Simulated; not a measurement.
# The 1T-TaS2 monolayer between two gates

Aim: charge, voltage and capacitance of the 1T-TaS2 monolayer in a field-effect set-up.

Calculated with an electronic-structure code; plane-wave DFT, PBEsol-D3(BJ), built-in PAW.

**1. The structure**

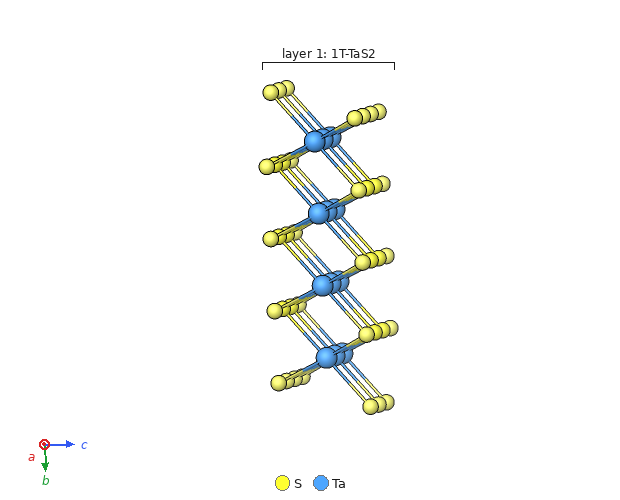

The cell as given, from the side, with the c axis across the page (sulfur yellow, tantalum blue). 2×3×1 cells are drawn. Some periodic images of atoms are drawn too.

The cell holds 3 atoms: 2 S and 1 Ta. Its edges and angles: a = 3.340 Å, b = 3.340 Å, c = 37.988 Å, α = 90.0°, β = 90.0°, γ = 120.0°. Vacuum lies along c.

As a file:

```cif
data_structure
_symmetry_space_group_name_H-M 'P 1'
_symmetry_Int_Tables_number 1
_cell_length_a 3.3400
_cell_length_b 3.3400
_cell_length_c 37.9880
_cell_angle_alpha 90.000
_cell_angle_beta 90.000
_cell_angle_gamma 120.000
_cell_volume 367.00
loop_
_atom_site_label
_atom_site_type_symbol
_atom_site_fract_x
_atom_site_fract_y
_atom_site_fract_z
_atom_site_occupancy
S1 S 0.66667 0.33333 0.45409 1
Ta2 Ta 0.00000 0.00000 0.50000 1
S3 S 0.33333 0.66667 0.54591 1
```

**2. Relaxing the slab**

The starting cell is a guess, so the in-plane lattice and the atoms are relaxed first, with the slab cut off from its images along the normal.

Input file input.yaml:

```yaml
crystal:
  lattice:
    - [3.34, 0.0, 0.0]
    - [-1.67, 2.8925248486, 0.0]
    - [0.0, 0.0, 37.9879602423]
  atoms:
    - { symbol: S, position: [0.6666666667, 0.3333333333, 0.4540912408] }
    - { symbol: Ta, position: [0.0, 0.0, 0.5], spin: 1.0 }
    - { symbol: S, position: [0.3333333333, 0.6666666667, 0.5459087592] }
  periodic: [true, true, false]
magnetization:
  spin_polarized: true
kpoints:
  mp_grid: { grid: [12, 12, 1] }
hamiltonian:
  xc: pbesol
  dispersion: d3bj
scf:
  occupations: { method: fermi_dirac, width: 0.05 }
  convergence: { dr2_threshold: 1.0e-09 }
relax:
  f_tol: 0.004
  max_steps: 90
  cell: {}
output:
  write_potential: true
  write_density: true
  volumetric_format: npy
```

Run with:

```bash
dft run input.yaml --threads 4 --pin off --max-ram 6144MiB --backend cpu --events-out ev --progress --plain --runs-dir out
```

Numbers of over 12 decimals in the logs are rounded to 6 here.

Output:

```text
Warning: relax.cell: scf.convergence.dr2_threshold = 1e-9 eV is looser than the 1.64903054702e-10 eV advised for a relaxation that steers and ends on the stress (1e-10 eV for each atom of the cell: 3, times the square of relax.cell.stress_2d_tol = 0.05 N/m over 13.5 Å (the atoms' height at the walk's start and 5 Å past either face), 3.707e-2 GPa, over a crystal's default 0.05). What an SCF threshold leaves in a stress goes as its square root, and in the free energy as the threshold itself, and one threshold admits the most on a small cell: [figures from the program's tests cut] Set scf.convergence.dr2_threshold to 1.64903054702e-10 eV or tighter. [rest of the remark cut]
Engine: dft, x86_64-unknown-linux-gnu
Pseudopotentials: kind: paw
Pseudopotential: S, paw, valence charge 6, recommended cutoff 420 eV (normal), S.paw
Pseudopotential: Ta, paw, valence charge 13, recommended cutoff 420 eV (normal), Ta.paw
Functional definition: PBEsol
  exchange = pbesol_x
  correlation = pbesol_c
Crystal: 3 atoms, lattice volume = 367.003 Å³
Basis set: ecut = 420 eV, 7291 PW (Γ), exchange–correlation on 48×48×512 points (8 copies of the dense FFT grid, shifted against one another)
Bands: 17, of which v1, the nominal top of the filled ones, is band 13 counted from 1 (12 counted from 0)
Symmetry: 12 space group operations
Space group: P-3m1 (ITA 164), of the structure as read, at distance tolerance 7.2e-5 Å
Magnetic group: BNS 164.85 (UNI 1315), of the structure as read, at distance tolerance 7.2e-5 Å
k-points: 19 of 144
Non-local potential: S, projectors of the file, l = 0: 2, l = 1: 2, l = 2: 2
Non-local potential: Ta, projectors of the file, l = 0: 3, l = 1: 2, l = 2: 2, l = 3: 1
PAW form: soft (Blöchl's): semilocal exchange-correlation on the pseudo side does not see the compensation charge
PAW frozen core: S, regenerated for the run's functional, and the local potential with it (the file was generated under x = pbe(κ = 0.804, μ = 0.219515), c = pbe(β = 0.066725))
PAW frozen core: Ta, regenerated for the run's functional, and the local potential with it (the file was generated under x = pbe(κ = 0.804, μ = 0.219515), c = pbe(β = 0.066725))
PAW one-centre angular grid: S, 110 points (default); XC on 64 Gauss nodes
PAW one-centre angular grid: Ta, 590 points (default); XC on 64 Gauss nodes
Initial density: superposition of atomic densities (neutral atoms: chi_scale 0, normalization atom)
Starting moments: Σ|m| = 1 μB on 1 of 3 sites
Initial wavefunctions: pseudopotential atomic-orbital guess
Functional: x = pbesol(κ = 0.804, μ = 0.123457), c = pbesol(β = 0.046)
SCF iter   1: F=—  HF=-11579.959018 eV  |F-HF|=—  |Δ(HF+E_count)|=         —  Δρ=1.10e-2 (↑1.10e-2 ↓8.22e-3)  dr2=1.78e0  dr2_m=4.50e-2  M=0.438 μB ∫|m|=0.587 μB  β_m=0.30  ethr=3.10e-3  ⟨swp⟩=15.4  Hψ=6275  notcnv=0
Mixer restart at iter 1: flushing history
preconditioner: auto → LDOS  [metal: Δε(μ)=0.088 eV  Ē_g=8.421 eV  σ=0.050 eV  W_gap=0.38  n_scr=20 (ndim 8)  ℏωp=8.0 eV  f_vac=0.796  D(μ)=1.17/eV (n_scr^D=8)]
spin=Collinear: LDOS preconditioning applied to the charge; magnetization (m = ρ↑ − ρ↓) channel mixes plain (no charge-response kernel on spin).
SCF iter   2: F=—  HF=-11579.603090 eV  |F-HF|=—  |Δ(HF+E_count)|=   3.56e-1  Δρ=7.28e-3 (↑7.28e-3 ↓5.15e-3)  dr2=6.16e-1  dr2_m=2.62e-2  M=0.388 μB ∫|m|=0.540 μB  β_m=0.50  ethr=3.10e-3  ⟨swp⟩=3.1  Hψ=1412  notcnv=0  defer=1
preconditioner: auto → Resta (q_TF=auto, 1.744 Å⁻¹)  ε∞=1.9  [insulator: Δε(μ)=0.145 eV  Ē_g=8.219 eV  σ=0.050 eV  W_gap=0.55  n_scr=20 (ndim 8)  ℏωp=8.0 eV  f_vac=0.798  D(μ)=1.20/eV (n_scr^D=8)  ε∞_Penn≈1.9  vacuum switching on, ρ_ref=4.9e-3 e/Å³]
spin=Collinear: Resta preconditioning applied to the charge; magnetization (m = ρ↑ − ρ↓) channel mixes plain (no charge-response kernel on spin).
SCF iter   3: F=—  HF=-11579.498490 eV  |F-HF|=—  |Δ(HF+E_count)|=   1.05e-1  Δρ=2.35e-3 (↑1.96e-3 ↓2.35e-3)  dr2=4.94e-2  dr2_m=5.32e-3  M=0.279 μB ∫|m|=0.412 μB  β_m=0.58  ethr=2.46e-3  ⟨swp⟩=4.3  Hψ=1702  notcnv=0  defer=1
SCF iter   4: F=—  HF=-11579.533203 eV  |F-HF|=—  |Δ(HF+E_count)|=         —  Δρ=2.50e-3 (↑2.50e-3 ↓1.44e-3)  dr2=2.88e-2  dr2_m=1.09e-2  M=0.135 μB ∫|m|=0.206 μB  β_m=0.58  ethr=1.97e-4  ⟨swp⟩=4.1  Hψ=1700  notcnv=0  defer=1
SCF iter   5: F=—  HF=-11579.530507 eV  |F-HF|=—  |Δ(HF+E_count)|=   2.70e-3  Δρ=1.04e-3 (↑1.04e-3 ↓7.62e-4)  dr2=1.48e-3  dr2_m=2.66e-3  M=0.089 μB ∫|m|=0.138 μB  β_m=0.79  ethr=1.15e-4  ⟨swp⟩=2.4  Hψ=1049  notcnv=0  defer=1
SCF iter   6: F=—  HF=-11579.532061 eV  |F-HF|=—  |Δ(HF+E_count)|=   1.55e-3  Δρ=3.71e-4 (↑2.57e-4 ↓3.71e-4)  dr2=9.76e-4  dr2_m=2.66e-4  M=0.040 μB ∫|m|=0.057 μB  β_m=0.77  ethr=5.90e-6  ⟨swp⟩=3.2  Hψ=1547  notcnv=0  defer=1
SCF iter   7: F=—  HF=-11579.532201 eV  |F-HF|=—  |Δ(HF+E_count)|=   1.40e-4  Δρ=1.52e-4 (↑1.52e-4 ↓1.40e-4)  dr2=5.04e-5  dr2_m=6.63e-5  M=0.020 μB ∫|m|=0.027 μB  β_m=0.80  ethr=3.91e-6  ⟨swp⟩=2.7  Hψ=1169  notcnv=0  defer=1
SCF iter   8: F=—  HF=-11579.532262 eV  |F-HF|=—  |Δ(HF+E_count)|=   6.07e-5  Δρ=4.85e-5 (↑4.39e-5 ↓4.85e-5)  dr2=1.06e-5  dr2_m=6.51e-6  M=0.007 μB ∫|m|=0.008 μB  β_m=0.86  ethr=2.02e-7  ⟨swp⟩=3.7  Hψ=1573  notcnv=0  defer=1
SCF iter   9: F=—  HF=-11579.532271 eV  |F-HF|=—  |Δ(HF+E_count)|=   9.64e-6  Δρ=8.51e-6 (↑7.58e-6 ↓8.51e-6)  dr2=5.92e-8  dr2_m=2.04e-7  M=0.000 μB ∫|m|=0.001 μB  β_m=0.93  ethr=4.24e-8  ⟨swp⟩=3.2  Hψ=1418  notcnv=0  defer=1
SCF iter  10: F=—  HF=-11579.532272 eV  |F-HF|=—  |Δ(HF+E_count)|=   3.19e-7  Δρ=1.92e-6 (↑1.92e-6 ↓1.71e-6)  dr2=3.28e-9  dr2_m=1.04e-8  M=-0.000 μB ∫|m|=0.000 μB  β_m=0.96  ethr=2.37e-10  ⟨swp⟩=4.3  Hψ=1797  notcnv=0  defer=1
SCF iter  11: F=—  HF=-11579.532272 eV  |F-HF|=—  |Δ(HF+E_count)|=   1.00e-8  Δρ=2.43e-7 (↑1.30e-7 ↓2.43e-7)  dr2=6.58e-10  dr2_m=7.99e-11  M=-0.000 μB ∫|m|=0.000 μB  β_m=0.98  ethr=1.31e-11  ⟨swp⟩=4.1  Hψ=1643  notcnv=0  defer=1
SCF iter  12: F=-11579.532272 eV  HF=-11579.532272 eV  |F-HF|=1.82e-12  |Δ(HF+E_count)|=  1.47e-10  Δρ=3.44e-8 (↑3.28e-8 ↓3.44e-8)  dr2=1.96e-11  dr2_m=1.71e-12  M=0.000 μB ∫|m|=0.000 μB  ethr=2.63e-12  ⟨swp⟩=8.2  Hψ=4868  notcnv=0
WARN: the starting moments were not kept: the SCF closed with an absolute magnetisation of 5.0e-6 μB, where they sum to 1 μB in size (1 site). That is at most 0.1 of that sum. Measured as dr2_m measures the in/out step, that magnetisation stands 3.6e-12 eV from none, at or under the dr2_threshold of 1.0e-9 eV: it is no larger than a step whose dr2_m would equal this threshold. The system may hold no moment; this SCF  [...]
[...]
SCF iter   8: F=—  HF=-11580.220311 eV  |F-HF|=—  |Δ(HF+E_count)|=   7.65e-8  Δρ=6.70e-7 (↑4.08e-7 ↓6.70e-7)  dr2=1.85e-9  dr2_m=7.67e-10  M=0.000 μB ∫|m|=0.000 μB  β_m=0.70  ethr=7.35e-11  ⟨swp⟩=2.9  Hψ=1253  notcnv=0
SCF iter   9: F=—  HF=-11580.220311 eV  |F-HF|=—  |Δ(HF+E_count)|=   3.57e-9  Δρ=1.70e-7 (↑1.70e-7 ↓1.18e-7)  dr2=4.74e-10  dr2_m=1.63e-11  M=0.000 μB ∫|m|=0.000 μB  β_m=0.52  ethr=7.38e-12  ⟨swp⟩=3.4  Hψ=1519  notcnv=0
SCF iter  10: F=-11580.220311 eV  HF=-11580.220311 eV  |F-HF|=6.55e-10  |Δ(HF+E_count)|=   3.44e-9  Δρ=6.52e-8 (↑6.52e-8 ↓4.12e-8)  dr2=5.70e-11  dr2_m=2.31e-12  M=0.000 μB ∫|m|=0.000 μB  ethr=1.89e-12  ⟨swp⟩=8.2  Hψ=4740  notcnv=0
the starting moments were not kept: the SCF closed with an absolute magnetisation of 3.4e-6 μB, where they sum to 1 μB in size (1 site). That is at most 0.1 of that sum. Measured as dr2_m measures the in/out step, that magnetisation stands 1.3e-12 eV from none, at or under the dr2_threshold of 1.0e-9 eV: it is no larger than a step whose dr2_m would equal this threshold.
SCF 3 converged in 10 iterations: F = -11580.220311 eV  dr2 = 5.70e-11
relax step   3: F+E_penalty+E_count = -11580.22031102 eV  Δ(F+E_penalty+E_count) = -6.414e-3 eV  max|allowed force component| = 8.480e-2 eV/Å  Δτ_max = 0.0105 Å  P = +0.216 N/m  Ω = 358.397 Å³  energy of the carried Pulay correction = +1.745e-4 eV  fix = [c, alpha, beta]  reactions: c +0.000 N/m  (10 SCF iters, accepted)
[...]
relax step   4: F+E_penalty+E_count = -11580.22074195 eV  Δ(F+E_penalty+E_count) = -4.309e-4 eV  max|allowed force component| = 2.244e-3 eV/Å  Δτ_max = 0.0051 Å  P = -0.005 N/m  Ω = 358.449 Å³  energy of the carried Pulay correction = +1.734e-4 eV  fix = [c, alpha, beta]  reactions: c -0.000 N/m  (7 SCF iters, accepted)
Initial wavefunctions: pseudopotential atomic-orbital guess (no wavefunctions were taken with the density)
iter 1 solved again at ethr=1.30e-7 eV; its pass at ethr=3.10e-3 eV (dr2=3.24e-5 eV) is discarded
SCF iter   1: F=—  HF=-11580.220560 eV  |F-HF|=—  |Δ(HF+E_count)|=         —  Δρ=4.72e-6 (↑4.71e-6 ↓4.72e-6)  dr2=3.48e-8  dr2_m=2.69e-13  M=-0.000 μB ∫|m|=0.000 μB  β_m=0.65  ethr=1.30e-7  ⟨swp⟩=6.6  Hψ=9726  notcnv=0
preconditioner: auto → LDOS  [metal: Δε(μ)=0.070 eV  Ē_g=8.839 eV  σ=0.050 eV  W_gap=0.32  n_scr=18 (ndim 8)  ℏωp=8.1 eV  f_vac=0.813  D(μ)=1.54/eV (n_scr^D=10)]
spin=Collinear: LDOS preconditioning applied to the charge; magnetization (m = ρ↑ − ρ↓) channel mixes plain (no charge-response kernel on spin).
SCF iter   2: F=—  HF=-11580.220560 eV  |F-HF|=—  |Δ(HF+E_count)|=   2.19e-7  Δρ=1.64e-6 (↑1.64e-6 ↓1.64e-6)  dr2=4.61e-9  dr2_m=3.58e-14  M=-0.000 μB ∫|m|=0.000 μB  β_m=0.62  ethr=1.39e-10  ⟨swp⟩=4.2  Hψ=1859  notcnv=0
SCF iter   3: F=—  HF=-11580.220560 eV  |F-HF|=—  |Δ(HF+E_count)|=   6.03e-9  Δρ=2.21e-7 (↑2.21e-7 ↓2.21e-7)  dr2=3.15e-10  dr2_m=7.87e-15  M=-0.000 μB ∫|m|=0.000 μB  β_m=0.59  ethr=1.84e-11  ⟨swp⟩=3.6  Hψ=1451  notcnv=0
SCF iter   4: F=-11580.220560 eV  HF=-11580.220560 eV  |F-HF|=7.60e-10  |Δ(HF+E_count)|=   1.67e-9  Δρ=5.76e-8 (↑5.76e-8 ↓5.72e-8)  dr2=1.22e-11  dr2_m=2.35e-15  M=-0.000 μB ∫|m|=0.000 μB  ethr=1.26e-12  ⟨swp⟩=12.3  Hψ=5694  notcnv=0
the starting moments were not kept: the SCF closed with an absolute magnetisation of 1.3e-7 μB, where they sum to 1 μB in size (1 site). That is at most 0.1 of that sum. Measured as dr2_m measures the in/out step, that magnetisation stands 2.3e-15 eV from none, at or under the dr2_threshold of 1.0e-9 eV: it is no larger than a step whose dr2_m would equal this threshold.
SCF 5 converged in 4 iterations: F = -11580.220560 eV  dr2 = 1.22e-11
relax step   5: F+E_penalty+E_count = -11580.22055952 eV  Δ(F+E_penalty+E_count) = +1.824e-4 eV  max|allowed force component| = 2.171e-3 eV/Å  Δτ_max = 0.0000 Å  P = -0.005 N/m  Ω = 358.449 Å³  fix = [c, alpha, beta]  reactions: c -0.000 N/m  stress off target by 5.27e-3 N/m on what of the cell is left free  SCF on the basis re-selected at this cell (its energy is not comparable with the rows above)  (4 SCF iters)
basis re-selected at this cell: Δ(F+E_penalty+E_count) = +1.824e-4 eV, ΔP = -0.000 N/m vs the last step (what re-selecting the basis moved, of the pressure what is left beyond the Pulay correction that the steps carried, after the strain that the cell walked since its last selection, with what the two solves' SCF thresholds leave and, on support functions, any second-order correction that the steps lacked; it is no m [...]
WARN: The input density's exchange-correlation potential varies sharply where the density is thin. Do not read a vacuum level from v_tot or v_xc, or from such a field of the output density. On a cell that repeats whose density bears no net charge and no dipole along the vacuum's axis use v_es (v_loc + v_h of the components); under efield.dipole_correction with no amplitude use v_es + v_field, which holds any external [...]
SCF converged after 4 iterations
Magnetization: -0.0000 μB (12.5000 up, 12.5000 down)
Absolute magnetization: 0.0000 μB (∫|ρ↑−ρ↓|, with the PAW one-centre terms)
Spin contamination: 0.0000 ħ² per cell (⟨S²⟩ above its minimum at these occupations)
Per-site moments (μB) at R_I (Å): [(6.663126774980124e-9, 1.011002), (-5.9092849773118874e-8, 1.011002), (6.663126763472508e-9, 1.011002)]
Free energy (F): -11580.220560 eV
Harris-Foulkes:  -11580.220560 eV  (|F-HF|=7.60e-10)
Internal energy: -11580.208029 eV  (E = F + TS)
E sigma→0 (E₀):  -11580.214294 eV
Entropy (-TS):   -0.012530 eV (-4.177 meV/atom)
Fermi energy:    -5.060985 eV
--- Per-component energies (eV) ---
  E_band       = -576.690409
  E_kinetic    = 581.155215
  E_local      = -49658.599427  (includes V_loc(G=0)·N_el)
  E_nonlocal   = 74.455671
  E_hartree    = 24465.600040
  E_xc         = -409.983538
  E_vxc        = -379.456084  (∫ρ·V_xc dr)
  E_paw        = -9441.039414  (= ΣΔE_a)
  E_vpaw       = -125.446103  (= ΣTr[D̂ρ^β])
  E_aug_tail   = 0.000145  (compensation charges beyond the density's cutoff)
  E_ewald      = 22808.570727
  E_disp       = -0.704994  (pairwise vdW)
  E_core_change = 0.337545  (= ΣΔE_core)
  E_smearing   = -0.012530  (= −TS)
  E_closure    = 0.000000  (closes the sum)
  Σ components = -11580.220560   (vs F -11580.220560, Δ=0.00e0)
--- Forces (eV/Å), atoms counted from 1 ---
  atom   1  S     -0.00000000    -0.00000000     0.00217111
  atom   2  Ta     0.00000000    -0.00000000     0.00000000
  atom   3  S      0.00000000     0.00000000    -0.00217111
  max |Σ_I F_I| component: 4.34e-19 eV/Å
--- 2D stress c σ (N/m, compression-positive) ---
       -0.005273      -0.000000       0.000000
        0.000000      -0.005273      -0.000000
        0.000000      -0.000000      -0.000000
  P = ½ c Tr σ = -0.0053 N/m
--- Band table (eV; the first three rows and the last of 38) ---
  k-point 0 ↑: bands = [... 9 lower, -7.7957, -5.6212, -5.6212, -4.8898, -4.8898, -4.7881, -0.9242, -0.9242]
  k-point 1 ↑: bands = [... 9 lower, -7.4757, -6.5046, -6.0869, -4.9177, -4.4000, -4.3684, -1.2890, -0.9575]
  k-point 2 ↑: bands = [... 9 lower, -7.9118, -7.1351, -6.6453, -5.2003, -3.8787, -3.7709, -1.6577, -0.9540]
  k-point 18 ↓: bands = [... 9 lower, -8.7121, -8.7121, -8.5810, -3.4640, -3.4025, -3.4025, -0.5133, -0.5133]
  the weakly bound empty levels are not read free of the cell's end (no_gap_told)
--- Relaxed structure (4 steps of the walk, 4 accepted, 1 SCFs on fresh bases) ---
  F+E_penalty+E_count = -11580.22055952 eV   max|allowed force component| = 2.171e-3 eV/Å   (the final SCF, on the basis selected at the relaxed cell)
  cell:  # Å, volume = 358.4490 Å³
    - [3.300847, 0.0, 0]
    - [-1.650423, 2.858617, 0]
    - [0, 0, 37.9879602423]
  atoms:
    - { symbol: S, position: [0.666667, 0.333333, 0.459431] }
    - { symbol: Ta, position: [0, 0, 0.5] }
    - { symbol: S, position: [0.333333, 0.666667, 0.540569] }
```

Wall time 12 s (4 threads of Intel Xeon 6975P-C (Granite Rapids), shared host); peak memory 0.84 GiB; 44 s of CPU time.

The steps of the relaxation:

```csv
step,energy less that of the first step (eV),largest force component (eV/Å),volume (Å³)
1,0.0000,2.8279,367.00
2,-0.6816,0.2385,363.12
3,-0.6880,0.0848,358.40
4,-0.6885,0.0022,358.45
5*,-0.6883,0.0022,358.45
```

Relaxation steps marked * repeat the geometry before them on a plane-wave basis chosen anew for their cell, so energy and pressure can jump there.

The run keeps the 12 symmetry operations that it works with, so distortions that break them were not tested.

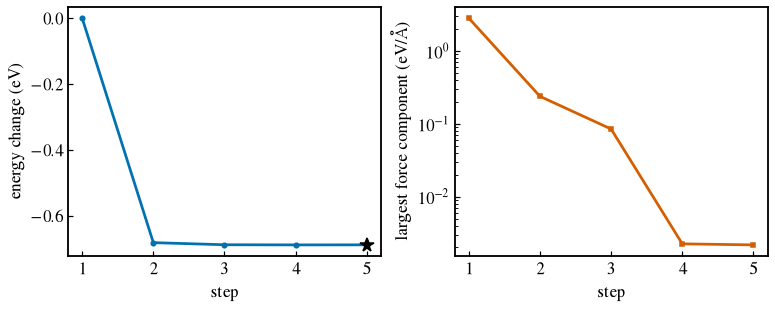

Energy and largest force along the relaxation. Stars mark steps on a basis chosen anew.

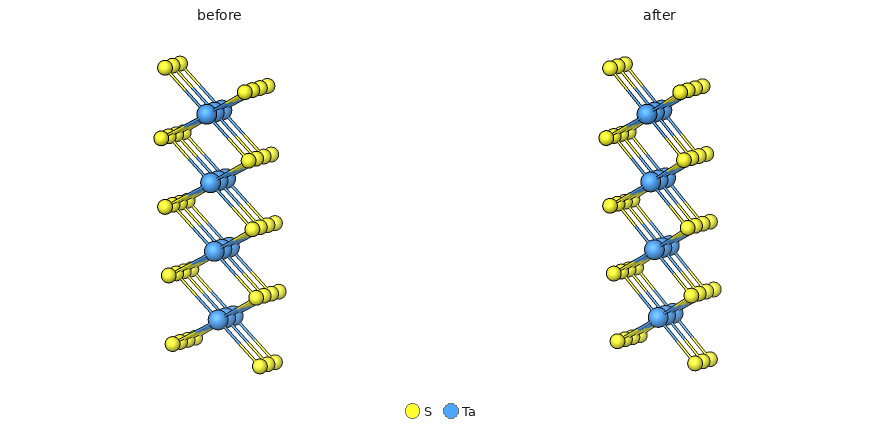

Before and after, at one scale.

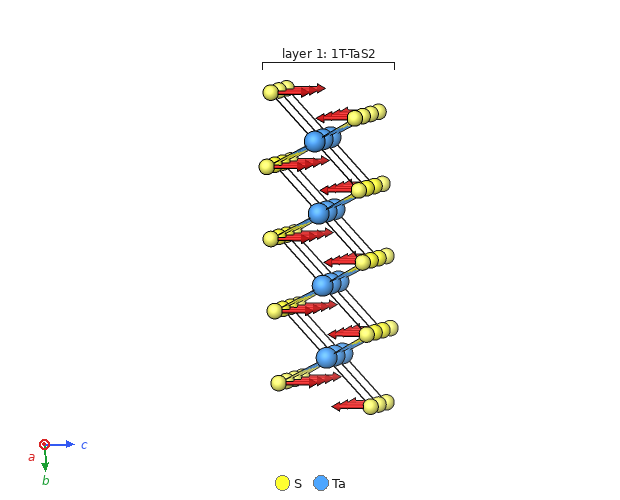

Displacements in the relaxation, exaggerated, measured against the changing cell; the longest in the cell stands for 0.20 Å. 2×3×1 cells are drawn. Some periodic images of atoms are drawn too.

```csv
cell as run,before,after,change
a (Å),3.340,3.301,-1.2 %
b (Å),3.340,3.301,-1.2 %
```

The atoms that moved most (Å, along periodic axes as changes of fractional coordinates times the final cell, across vacuum about the mean position):

```csv
atom,dx,dy,dz,length
S1,0.000,0.000,0.203,0.203
S3,0.000,0.000,-0.203,0.203
```

Final coordinates:

```cif
data_structure
_symmetry_space_group_name_H-M 'P 1'
_symmetry_Int_Tables_number 1
_cell_length_a 3.3008
_cell_length_b 3.3008
_cell_length_c 37.9880
_cell_angle_alpha 90.000
_cell_angle_beta 90.000
_cell_angle_gamma 120.000
_cell_volume 358.45
loop_
_atom_site_label
_atom_site_type_symbol
_atom_site_fract_x
_atom_site_fract_y
_atom_site_fract_z
_atom_site_occupancy
S1 S 0.66667 0.33333 0.45943 1
Ta2 Ta 0.00000 0.00000 0.50000 1
S3 S 0.33333 0.66667 0.54057 1
```

Numbers from this step:

* energy at zero smearing: -11580.2143 eV

The lattice constant a goes from 3.340 to 3.301 Å.

(Continued in part 2 of 3.)

[Logs are printed without paths, hosts, clocks, repeated set-up lines and the standing remarks that a program may print on its own settings, such as how far it seeks lower states.]

[Hosts, paths, dates, database ids (printed as entryN), source tags and the programs' standing remarks are cut or masked in the printed files.]

[Maps of the electrostatic potential energy from the program leave out the sawtooth potential of an applied field or a dipole correction, so their vacuum need not be flat; planar profiles and work functions include it.]
